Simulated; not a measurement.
# Geometry relaxation, with input and output: Li₄Co

The run: geometry relaxation of Li₄Co (5 atoms in the cell). Method and program: DFT, PBE, plane waves, PAW.

The structure was made by a generator, so it may or may not be a known phase.

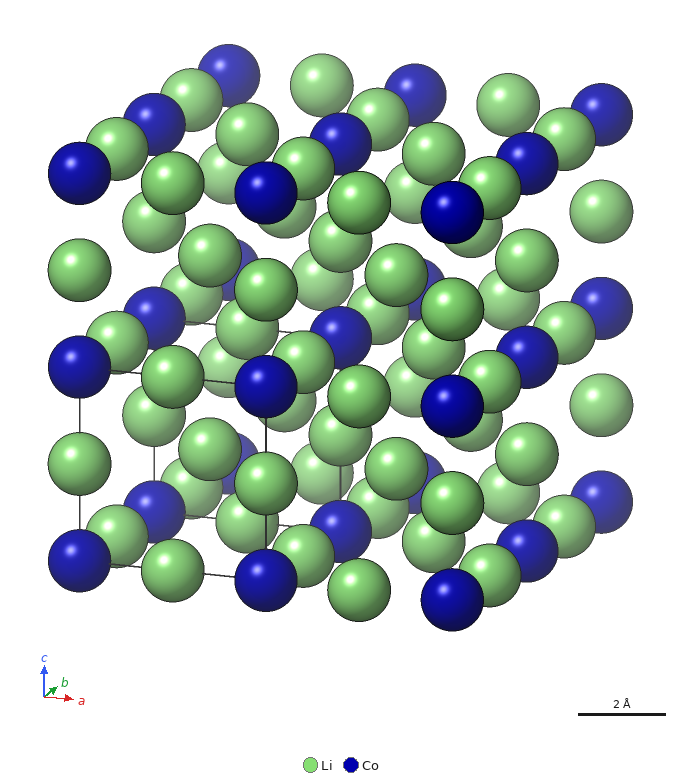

Figure 1. The input geometry (spheres-only view of the cell of the calculation, repeated 2 × 2 × 2, seen slightly off an axis). An atom can appear more than once, as a periodic image.

What the run reported:

| quantity | value |
| --- | --- |
| outcome | refused by the program |
| space group (tolerance 0.01 Å) | Pm-3m (221) |
| hardware | 1 thread of Intel Xeon (Granite Rapids), 16 GiB of memory available, shared host |

Diagnosis:

The input was spoiled on purpose: mixing far too strong (`scf.mixing`). Undamped mixing lets the charge slosh. The program refused the input: “invalid value for `scf.mixing.beta`: must be finite and in (0, 1]; got 1.5”

Input:
```yaml
crystal:
  lattice:
    - [4.6151485482, 0.0, 0.0]
    - [0.0, 4.6151485482, 0.0]
    - [0.0, 0.0, 4.6151485482]
  atoms:
    - { symbol: Li, position: [0.5, 0.0, 0.0] }
    - { symbol: Li, position: [0.0, 0.5, 0.0] }
    - { symbol: Li, position: [0.0, 0.0, 0.5] }
    - { symbol: Li, position: [0.5, 0.5, 0.5] }
    - { symbol: Co, position: [0.0, 0.0, 0.0] }
basis:
  ecutwfc: 420
kpoints:
  mp_grid: { grid: [8, 8, 8] }
hamiltonian:
  xc: pbe
scf:
  occupations: { method: gaussian, width: 0.1 }
  mixing: { algorithm: anderson, beta: 1.5, ndim: 1, preconditioner: none }
  max_iter: 80
output:
  forces: true
  eigenvalues: true
  stress: true
relax:
  adjacent_minimum: "off"
  f_tol: 0.01
  max_steps: 80
  cell: { stress_tol: 0.05 }
```

Run as:
```bash
dft run input.yaml --threads 1 --pin off --max-ram 2560MiB --backend cpu --events-out ev --progress --plain --runs-dir out
```

Output:
```
Error: invalid value for `scf.mixing.beta`: must be finite and in (0, 1]; got 1.5
```

Cost: the run behind this (5 atoms in its input) lasted 0.02 s of wall time on one thread of Intel Xeon 6975P-C (Granite Rapids). The machine was shared, and the program was a development build.
